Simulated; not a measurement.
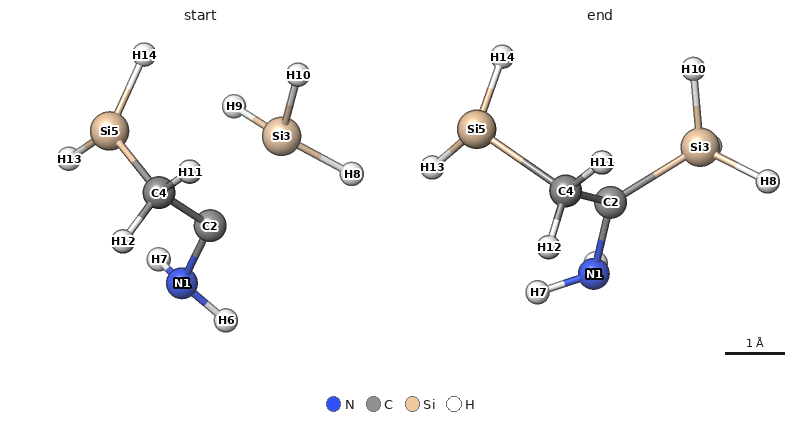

The structure of C2H9NSi2 before (left) and after (right) a relaxation, at one scale.

The picture is a ball-and-stick view, seen from a free direction.

The run prepares the start of a later molecular dynamics calculation, from a guessed geometry.

Method: UHF/STO-3G.

Input
```yaml
crystal:
  periodic: [false, false, false]
  atoms:
    - { symbol: "N", position_ang: [-1.7784, 0.5183, 0.1269] }
    - { symbol: C, position_ang: [-0.7363, -0.4675, 0.1755] }
    - { symbol: Si, position_ang: [0.4978, -0.4579, -1.632] }
    - { symbol: C, position_ang: [0.0638, -0.708, 1.4183] }
    - { symbol: Si, position_ang: [1.0578, 0.6492, 1.2331] }
    - { symbol: H, position_ang: [-2.5367, 0.2904, -0.5609] }
    - { symbol: H, position_ang: [-1.452, 1.4689, -0.2058] }
    - { symbol: H, position_ang: [-0.3304, -0.9096, -2.7104] }
    - { symbol: H, position_ang: [0.9386, 0.9653, -1.8337] }
    - { symbol: H, position_ang: [1.6478, -1.4112, -1.3586] }
    - { symbol: H, position_ang: [0.4753, -1.6927, 1.5021] }
    - { symbol: H, position_ang: [-0.6222, -0.7063, 2.3339] }
    - { symbol: H, position_ang: [0.4942, 2.0626, 1.0316] }
    - { symbol: H, position_ang: [2.2677, 0.3693, 0.5088] }
magnetization:
  spin_polarized: true
basis:
  gaussian: { orbitals: STO-3G }
hamiltonian:
  xc: hf
relax:
  f_tol: 0.02
  max_steps: 40
```

Command:
```bash
dft run input.yaml --threads 1 --pin off --max-ram 2048MiB --backend cpu --events-out ev --progress --plain --runs-dir out
```

Question: What changed between the two?

Answer: The atom that moves furthest after the best rigid fit is H9 (1.48 Å). Largest moves by element: H 1.48 Å, Si 0.71 Å, C 0.60 Å, N 0.37 Å. Among the contacts that change: Si3–Si5 3.122 → 4.073 Å, C2–Si5 2.363 → 2.772 Å, C2–Si3 2.189 → 1.851 Å, C4–Si5 1.692 → 1.886 Å. Bond angles that change, for instance: C4–Si5–H13 122.5° → 108.0°, C2–C4–Si5 95.4° → 108.5°, Si5–C4–H11 121.4° → 110.0°. Among other motions, groups turn about N1–C2 by about 65°. After 27 accepted moves (29 points after the start) the energy has fallen by 3.355 eV. Largest force component: 7 eV/Å at the start, 0.011 eV/Å at the end. The line search rejected the trial steps at points 10, 16 of the run, counted from 0.

Limits of the set-up: STO-3G is a minimal basis, so the numbers are rough.

The run behind this (14 atoms in its input) took 54 s of wall time on one thread of Arm Neoverse V1. The host was shared, and the program was a development build.
